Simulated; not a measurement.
**CH7NSi2: density, localisation and related maps**

The calculation's input:

```
crystal:
  periodic: [false, false, false]
  atoms:
    - { symbol: "N", position_ang: [-1.3447, 1.1674, -0.6852] }
    - { symbol: Si, position_ang: [0.1942, 0.6563, -0.5778] }
    - { symbol: C, position_ang: [0.2208, -0.3901, 0.8979] }
    - { symbol: Si, position_ang: [0.7984, -1.5301, -0.4206] }
    - { symbol: H, position_ang: [-1.4101, 2.1227, -1.1543] }
    - { symbol: H, position_ang: [-1.7804, 1.3661, 0.2331] }
    - { symbol: H, position_ang: [1.1698, 1.7772, -0.3599] }
    - { symbol: H, position_ang: [-0.65, -0.5912, 1.3939] }
    - { symbol: H, position_ang: [1.0355, -0.1362, 1.6691] }
    - { symbol: H, position_ang: [2.159, -1.9291, -0.3264] }
    - { symbol: H, position_ang: [-0.3272, -2.5699, -0.649] }
basis:
  gaussian: { orbitals: def2-SVP }
hamiltonian:
  xc: r2scan
relax:
  f_tol: 0.015
  max_steps: 40
output:
  orbitals: {}
```

Run with:

```sh
dft run input.yaml --threads 2 --pin off --max-ram 3072MiB --backend cpu --events-out ev --progress --plain --runs-dir out
```

The fields are those of the relaxed geometry.

Theory: RKS r2SCAN/def2-SVP.

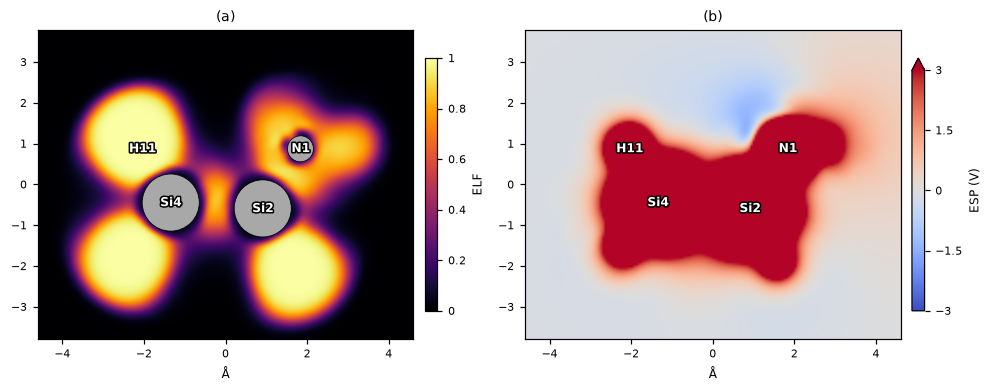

Figure 1. (a) electron localisation function; (b) molecular electrostatic potential on the plane of atoms Si2, Si4 and H11. Grey discs cover the atomic cores in the ELF map.

### Read the bonding off the picture.

Atoms in the plane: N, Si and H.
Si–N (1.73 Å): the ELF peaks at about 0.95 between the atoms, as expected for a polar covalent bond.
Si–Si (2.26 Å): the ELF peaks at about 0.85 between the atoms, as expected for a covalent bond.
Si–H (1.49 Å): the ELF climbs to about 1 towards the hydrogen, as it does in any bond to H.
The ELF also peaks beside N1, away from the bonds: lone-pair regions.
In this plane, outside the dense part of the molecule, the potential is most negative (−1.4 V) near N1.

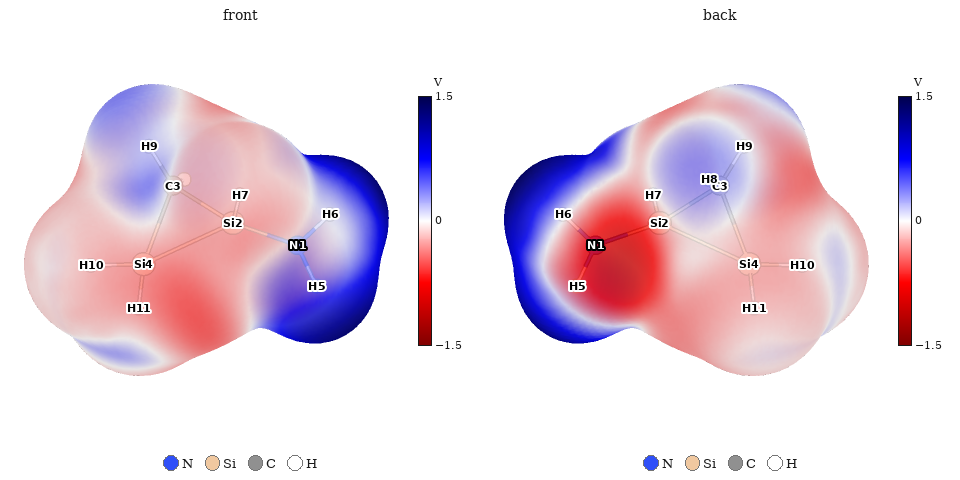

Figure 2. The molecular electrostatic potential painted on the density surface at 0.001 e/bohr³, seen from the front and from behind; the colour scale runs from red (negative) to blue (positive).

### Describe the electrostatic potential map.

The most negative region (about −1.0 V) lies over N1, the most positive (about +1.3 V) over H5 and H6.

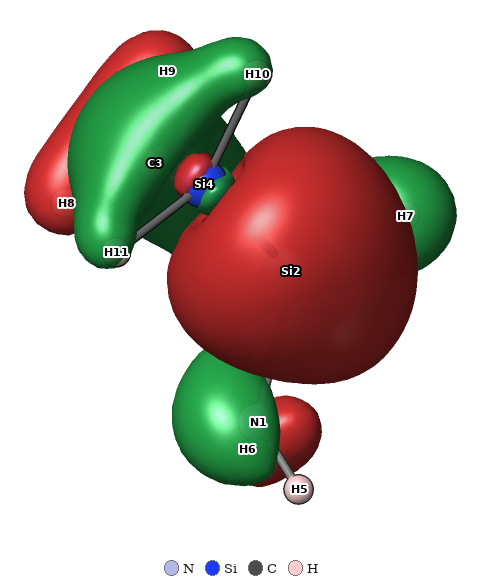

Figure 3. The HOMO at ±0.1 Å⁻³ᐟ² (green and red are the two phases), seen at an oblique angle.

### Where does this orbital lie, and at what energy?

By Hirshfeld shares it lies mainly on Si4 (about 35 %), Si2 (about 30 %) and C3 (about 10 %). Its energy is −5.60 eV.

The r2SCAN/def2-SVP relaxation behind this (11 atoms in its input) took 78 s of wall time on 2 threads of Arm Neoverse N1, with a peak memory of 0.16 GiB. The host was shared with other jobs. The program was a development build.
